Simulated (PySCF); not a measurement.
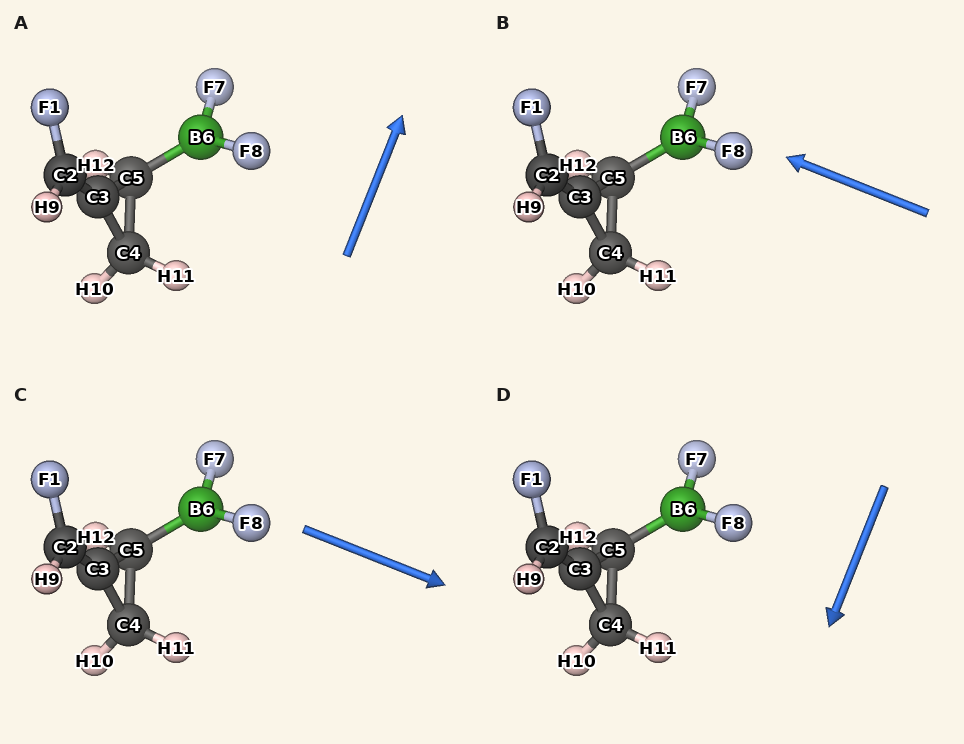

The same molecule four times, each with an arrow. The computed structure is the end point of a GFN2-xTB optimisation. No frequency run is at hand to confirm it as a minimum. Method: ωB97X-D/def2-SVPD, gas phase (PySCF 2.14.0).

Which arrow points along the dipole moment, from the negative to the positive end?

Answer. D. The dipole moment is 2.91 D; it points from the side of F7 to the side of H10 (the outermost atoms at the two ends).

The geometry is semi-empirical. Around B such bond lengths and angles can be off by a tenth of an ångström or more and by several degrees, and values that hang on the shape move with them.

The TDDFT wB97X-D/def2-SVPD run behind this (12 atoms in its input) needed 35 s of wall time on one thread (processor not recorded).
